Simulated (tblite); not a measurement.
Geometry relaxation of C$_{5}$H$_{9}$B$_{2}$F

C$_{5}$H$_{9}$B$_{2}$F, computed with GFN2-xTB geometry optimisation, gas phase (tblite 0.8.0).

It belongs to a series of runs on one base structure; here: H on C replaced by BH2.

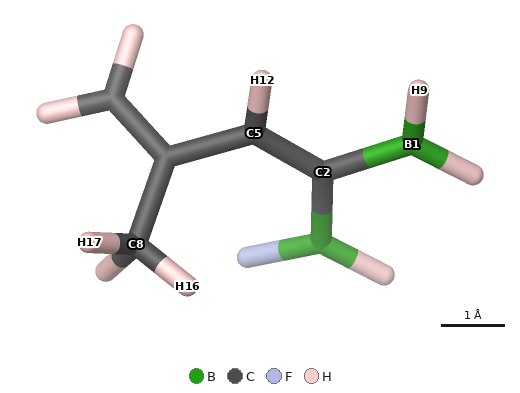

Figure 1. The starting structure (stick view, seen at an oblique angle; atoms are numbered from 1 in the order of the input).

### The input
```
{"job": {"kind": "relax", "xc": "GFN2-xTB", "basis": "xTB"}, "charge": 0, "multiplicity": 1}
B      2.010600     1.987600     0.411400
C      0.890000     0.979100    -0.055300
B      0.709400     0.795800    -1.599500
F     -0.502400     0.221500    -2.160000
C      0.144700     0.355900     0.895800
C     -0.871100    -0.685400     0.606600
C     -2.086600    -0.561700     1.128700
C     -0.482100    -1.948000    -0.100900
H      2.201400     2.188400     1.562000
H      2.656700     2.563400    -0.379400
H      1.435800     1.343800    -2.348700
H      0.267100     0.629100     1.932800
H     -2.834100    -1.340600     1.004000
H     -2.360900     0.313700     1.698500
H     -1.172500    -2.113900    -0.963800
H      0.553800    -1.907300    -0.465400
H     -0.566900    -2.809300     0.596500
```

The first line tells a small driver script what to run in tblite; the rest is the geometry in Å.

Launch command:
```bash
OMP_NUM_THREADS=1 python <driver script> task.json out
```

### Log
```
step      E/eV     max force
  0    -611.01118    3.091
  1    -611.23466    1.784
  2    -611.28726    2.065
  3    -611.32273    0.535
  4    -611.33732    0.269
  5    -611.34822    0.269
  6    -611.35109    0.222
  7    -611.35511    0.152
  8    -611.35777    0.143
  9    -611.35976    0.094
 10    -611.36102    0.098
 11    -611.36231    0.102
 12    -611.36356    0.128
 13    -611.36493    0.110
 14    -611.36647    0.099
 15    -611.36835    0.117
 16    -611.37062    0.115
 17    -611.37290    0.126
 18    -611.37469    0.101
 19    -611.37604    0.102
 20    -611.37729    0.092
 21    -611.37857    0.121
 22    -611.37964    0.101
 23    -611.38041    0.069
 24    -611.38117    0.082
 25    -611.38235    0.097
 26    -611.38426    0.154
 27    -611.38688    0.183
 28    -611.38982    0.172
 29    -611.39292    0.153
 30    -611.39672    0.164
 31    -611.40179    0.195
 32    -611.40672    0.186
 33    -611.40667    0.436
 34    -611.41275    0.301
 35    -611.41740    0.173
 36    -611.42009    0.138
 37    -611.42665    0.178
 38    -611.42885    0.130
 39    -611.43479    0.184
 40    -611.43954    0.196
 41    -611.44224    0.218
 42    -611.44417    0.143
 43    -611.44639    0.103
 44    -611.44854    0.135
 45    -611.45032    0.125
 46    -611.45193    0.108
 47    -611.45313    0.103
 48    -611.45400    0.075
 49    -611.45473    0.075
 50    -611.45541    0.084
 51    -611.45619    0.075
 52    -611.45713    0.084
 53    -611.45828    0.075
 54    -611.45959    0.105
 55    -611.46157    0.121
 56    -611.46441    0.132
 57    -611.46858    0.169
 58    -611.47341    0.194
 59    -611.47789    0.176
 60    -611.48202    0.129
 61    -611.48634    0.151
 62    -611.49080    0.225
 63    -611.49401    0.264
 64    -611.49818    0.123
 65    -611.50142    0.198
 66    -611.50337    0.194
 67    -611.50739    0.173
 68    -611.51188    0.189
 69    -611.51813    0.198
 70    -611.52406    0.244
 71    -611.51635    0.563
 72    -611.53182    0.197
 73    -611.53509    0.115
 74    -611.54028    0.144
 75    -611.54170    0.103
 76    -611.54354    0.069
 77    -611.54461    0.064
 78    -611.54519    0.069
 79    -611.54565    0.065
 80    -611.54681    0.061
 81    -611.54754    0.096
 82    -611.54864    0.109
 83    -611.54993    0.094
 84    -611.55121    0.073
 85    -611.55216    0.064
 86    -611.55276    0.057
 87    -611.55316    0.051
 88    -611.55354    0.074
 89    -611.55406    0.049
 90    -611.55459    0.058
 91    -611.55493    0.063
 92    -611.55537    0.063
 93    -611.55608    0.075
 94    -611.55713    0.095
 95    -611.55829    0.087
 96    -611.55916    0.049
 97    -611.55960    0.057
 98    -611.55966    0.082
 99    -611.56010    0.049
100    -611.56037    0.045
101    -611.56099    0.058
102    -611.56158    0.070
103    -611.56246    0.068
104    -611.56320    0.057
105    -611.56393    0.053
106    -611.56433    0.048
107    -611.56478    0.052
108    -611.56524    0.061
109    -611.56575    0.065
110    -611.56633    0.073
111    -611.56704    0.077
112    -611.56794    0.074
113    -611.56942    0.088
114    -611.57135    0.104
115    -611.57330    0.109
116    -611.57518    0.080
117    -611.57542    0.187
118    -611.57677    0.046
119    -611.57715    0.042
120    -611.57778    0.050
121    -611.57810    0.040
122    -611.57845    0.032
123    -611.57865    0.033
124    -611.57880    0.027
125    -611.57892    0.020
126    -611.57898    0.016
127    -611.57903    0.018
128    -611.57907    0.016
129    -611.57914    0.016
130    -611.57921    0.019
131    -611.57929    0.019
132    -611.57938    0.017
133    -611.57944    0.017
134    -611.57950    0.019
135    -611.57956    0.020
136    -611.57966    0.026
137    -611.57977    0.027
138    -611.57986    0.018
139    -611.57990    0.012
140    -611.57993    0.011
141    -611.57995    0.013
142    -611.57997    0.016
143    -611.58000    0.016
144    -611.58003    0.013
145    -611.58005    0.010
146    -611.58007    0.006
```

### Trajectory as extended XYZ (Å, eV, eV/Å), 6 of the 147 frames kept, from step=0 to step=146
```
17
Properties=species:S:1:pos:R:3:forces:R:3 step=0 energy=-611.01118
B     2.0106    1.9876    0.4114   -0.3200  -0.1100   0.1170
C     0.8900    0.9791   -0.0553    0.6090   0.1690  -0.1090
B     0.7094    0.7958   -1.5995   -2.3600  -0.5580  -0.6270
F    -0.5024    0.2215   -2.1600    2.6270   1.1600   1.1430
C     0.1447    0.3559    0.8958   -0.3670  -0.4410  -0.8980
C    -0.8711   -0.6854    0.6066    0.3970   0.1110   0.8100
C    -2.0866   -0.5617    1.1287   -0.2440  -0.0990   0.2160
C    -0.4821   -1.9480   -0.1009   -0.0710  -0.4240  -0.5550
H     2.2014    2.1884    1.5620   -0.0990  -0.1180  -0.3010
H     2.6567    2.5634   -0.3794   -0.0530  -0.1000   0.0730
H     1.4358    1.3438   -2.3487   -0.2740  -0.4230  -0.0940
H     0.2671    0.6291    1.9328   -0.0970   0.0230   0.1280
H    -2.8341   -1.3406    1.0040    0.1320   0.3620  -0.0560
H    -2.3609    0.3137    1.6985   -0.1070  -0.1030  -0.0930
H    -1.1725   -2.1139   -0.9638    0.6330   0.0190   0.6580
H     0.5538   -1.9073   -0.4654   -0.3950   0.0160   0.0450
H    -0.5669   -2.8093    0.5965   -0.0100   0.5140  -0.4560
17
Properties=species:S:1:pos:R:3:forces:R:3 step=29 energy=-611.39292
B     1.9566    1.9977    0.4218    0.0440  -0.0580   0.0430
C     0.8954    0.9800   -0.0574    0.0450  -0.0260  -0.0110
B     0.6709    0.7128   -1.5739   -0.0570   0.0510  -0.1020
F    -0.5282    0.3577   -2.0124    0.0050   0.0410  -0.0310
C     0.1204    0.3807    0.8845    0.0280  -0.0360  -0.0230
C    -0.8464   -0.6842    0.6444    0.0100  -0.0440   0.1370
C    -2.0546   -0.5734    1.1953    0.0020  -0.0470   0.0120
C    -0.4402   -1.8788   -0.1752   -0.0280   0.0280   0.0100
H     2.0535    2.1727    1.5745    0.0710   0.1360  -0.0040
H     2.6793    2.5242   -0.3330   -0.0540  -0.0090   0.0390
H     1.4677    0.9032   -2.4161    0.0630  -0.0410   0.0190
H     0.1854    0.7016    1.9216    0.0060   0.0330  -0.0790
H    -2.8236   -1.3064    1.0290   -0.0450  -0.0170  -0.0110
H    -2.3190    0.2865    1.7891   -0.0300  -0.0540  -0.0110
H    -1.1089   -2.0155   -1.0214   -0.0410  -0.0030   0.0030
H     0.5742   -1.7743   -0.5548   -0.0120   0.0450   0.0370
H    -0.4895   -2.7724    0.4473   -0.0050   0.0010  -0.0290
17
Properties=species:S:1:pos:R:3:forces:R:3 step=58 energy=-611.47341
B     1.8590    2.0420    0.3746    0.1730   0.0630  -0.0210
C     0.8660    0.9346   -0.0390    0.1170   0.0800   0.0260
B     0.8425    0.5512   -1.5527   -0.0970   0.0090   0.0190
F    -0.2458    0.8053   -2.2654    0.0540  -0.0420   0.0370
C     0.0616    0.4177    0.9195   -0.1390   0.0750  -0.1120
C    -0.8762   -0.6691    0.7092    0.0140  -0.1250  -0.0170
C    -2.0094   -0.7350    1.4107    0.0020  -0.0110   0.0360
C    -0.5318   -1.7196   -0.3078   -0.0040  -0.1160  -0.0300
H     1.8328    2.4886    1.4570   -0.0270  -0.0030  -0.0590
H     2.6691    2.3937   -0.3917    0.0350   0.0820   0.0290
H     1.7664    0.1564   -2.1673    0.0130   0.0050   0.0380
H     0.0779    0.8467    1.9156   -0.0510  -0.0400  -0.0160
H    -2.7271   -1.5206    1.2391   -0.0090   0.0540   0.0280
H    -2.2674    0.0134    2.1411   -0.0030  -0.0400   0.0020
H    -1.2524   -1.7593   -1.1228   -0.0630   0.0660   0.0660
H     0.4515   -1.5421   -0.7406   -0.0160   0.0010   0.0320
H    -0.5235   -2.6918    0.1834    0.0010  -0.0600  -0.0580
17
Properties=species:S:1:pos:R:3:forces:R:3 step=88 energy=-611.55354
B     1.7122    2.1859    0.3141   -0.0050   0.0060   0.0200
C     0.8616    0.9504   -0.0779    0.0070  -0.0150  -0.0090
B     1.1954    0.3291   -1.4688   -0.0520  -0.0090  -0.0410
F     0.4621    0.6525   -2.5249    0.0260  -0.0070   0.0150
C    -0.0706    0.5117    0.8023   -0.0090  -0.0060   0.0480
C    -0.9075   -0.6688    0.7056   -0.0310   0.0040   0.0350
C    -1.7418   -0.9585    1.7125    0.0550  -0.0260  -0.0420
C    -0.8482   -1.5506   -0.5066    0.0150   0.0330   0.0330
H     1.3765    2.8532    1.2157    0.0080  -0.0100  -0.0310
H     2.6940    2.4438   -0.2675   -0.0110  -0.0020  -0.0120
H     2.1622   -0.3069   -1.6981    0.0040   0.0180   0.0190
H    -0.2030    1.0599    1.7298   -0.0070  -0.0080  -0.0130
H    -2.3771   -1.8280    1.6843   -0.0130   0.0180   0.0090
H    -1.8119   -0.3416    2.5921   -0.0040   0.0060  -0.0130
H    -1.6596   -1.3064   -1.1920    0.0210   0.0230   0.0050
H     0.0924   -1.4191   -1.0400    0.0180   0.0040   0.0090
H    -0.9434   -2.5945   -0.2175   -0.0230  -0.0280  -0.0320
17
Properties=species:S:1:pos:R:3:forces:R:3 step=117 energy=-611.57542
B     1.6533    2.2302    0.2546    0.0040  -0.0100   0.0380
C     0.8552    0.9382   -0.0572   -0.0230   0.0100  -0.0430
B     1.2185    0.2874   -1.4279   -0.0080  -0.0300  -0.0200
F     0.4920    0.5450   -2.5047    0.0060   0.0070   0.0310
C    -0.0620    0.4961    0.8366    0.0030   0.0180   0.0040
C    -0.8884   -0.6904    0.7340   -0.0090  -0.0080  -0.0210
C    -1.6912   -1.0217    1.7509   -0.0020   0.0040  -0.0100
C    -0.8600   -1.5020   -0.5240    0.0210  -0.0680  -0.0840
H     1.2975    2.9373    1.1174    0.0110  -0.0240  -0.0270
H     2.6080    2.4976   -0.3673   -0.0080   0.0160   0.0090
H     2.2075   -0.3271   -1.6220   -0.0160   0.0180   0.0270
H    -0.2107    1.0487    1.7584    0.0470   0.0240  -0.0080
H    -2.3412   -1.8782    1.6975    0.0030  -0.0160   0.0510
H    -1.7264   -0.4435    2.6593   -0.0200  -0.0130  -0.0200
H    -1.4052   -0.9792   -1.3156    0.0990  -0.0890   0.0950
H     0.1708   -1.6491   -0.8652   -0.1800   0.0180   0.0470
H    -1.3248   -2.4772   -0.3615    0.0730   0.1430  -0.0680
17
Properties=species:S:1:pos:R:3:forces:R:3 step=146 energy=-611.58007
B     1.6513    2.2256    0.2577   -0.0020  -0.0020  -0.0020
C     0.8389    0.9468   -0.0712    0.0010   0.0010  -0.0010
B     1.1994    0.2919   -1.4388   -0.0020   0.0000  -0.0020
F     0.4792    0.5525   -2.5181    0.0040   0.0010   0.0050
C    -0.0726    0.5050    0.8288   -0.0020   0.0030  -0.0050
C    -0.8929   -0.6875    0.7323    0.0020   0.0020   0.0020
C    -1.6874   -1.0230    1.7543    0.0000  -0.0020  -0.0010
C    -0.8485   -1.5040   -0.5221   -0.0020   0.0040   0.0000
H     1.3126    2.9121    1.1418    0.0020  -0.0020  -0.0020
H     2.5980    2.5057   -0.3703   -0.0020   0.0020   0.0020
H     2.1830   -0.3320   -1.6207    0.0040   0.0000  -0.0030
H    -0.2082    1.0609    1.7504    0.0000  -0.0020   0.0010
H    -2.3180   -1.8953    1.7228   -0.0020   0.0010   0.0020
H    -1.7334   -0.4328    2.6541    0.0010  -0.0050  -0.0020
H    -1.3184   -0.9568   -1.3382    0.0020  -0.0030   0.0000
H     0.1827   -1.7095   -0.8095   -0.0050   0.0000   0.0040
H    -1.3727   -2.4476   -0.3901    0.0020   0.0020   0.0020
```

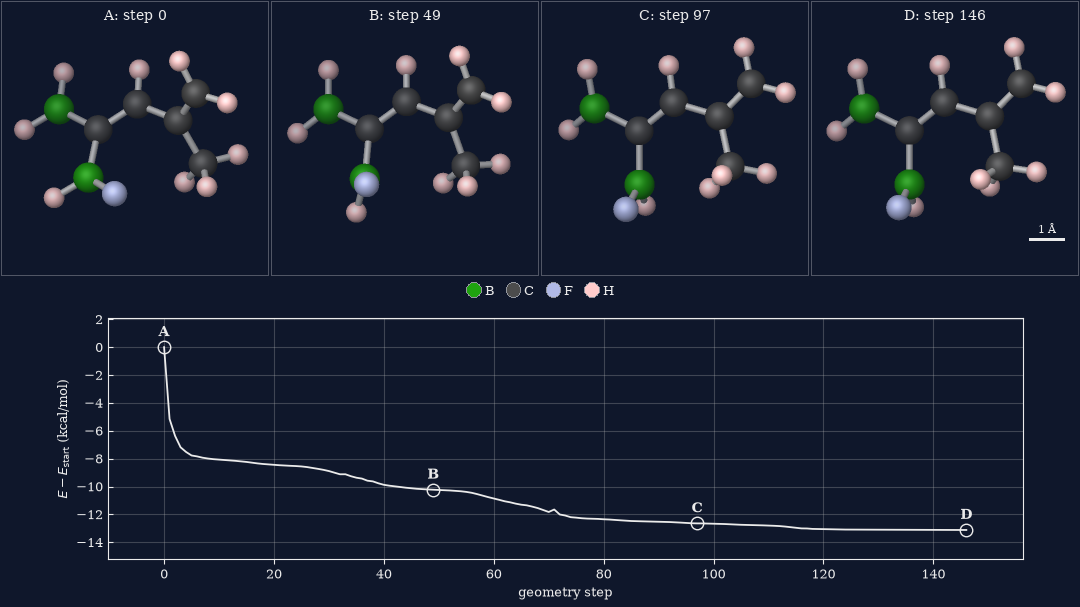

Figure 2. Frames of the relaxation (ball-and-stick view, seen at a tilt) above the curves, on which the letters mark them (steps are counted from 0).

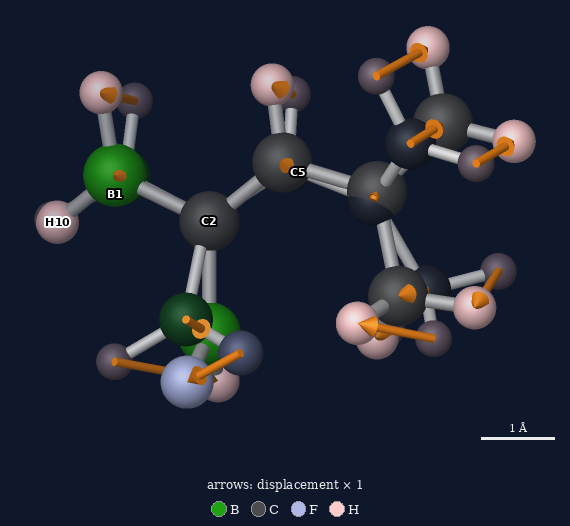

Figure 3. Start (faint) and end (solid) with the displacements as orange arrows, at true length (ball-and-stick view, seen at a tilt). The two geometries are laid on each other by the best rigid fit. H11 moves most after the best rigid fit: 1.97 Å. By element the largest moves are H 1.97 Å, F 1.07 Å, C 0.89 Å, B 0.72 Å. Among the contacts that change: B3–F4 1.453 → 1.323 Å, C5–C6 1.483 → 1.451 Å, C8–H15 1.117 → 1.089 Å, B1–C2 1.578 → 1.550 Å. Among the angles that change: C2–B3–H11 120.1° → 123.4°, C2–C5–C6 124.1° → 127.2°, B1–C2–B3 116.6° → 114.3°. The energy falls by 13.1 kcal/mol in 146 geometry steps. The largest force component goes from 2.6 to 0.005 eV/Å. (Atoms are counted from 1 in the order of the input.)

### Results in brief

```csv
quantity,value
outcome,converged
total energy,−611.5801 eV
hardware,"1 CPU thread, shared host"
wall time,1.5 s
peak memory,0.18 GiB
```

Hardware used: one thread of Arm Neoverse N1. The machine was shared with other jobs.
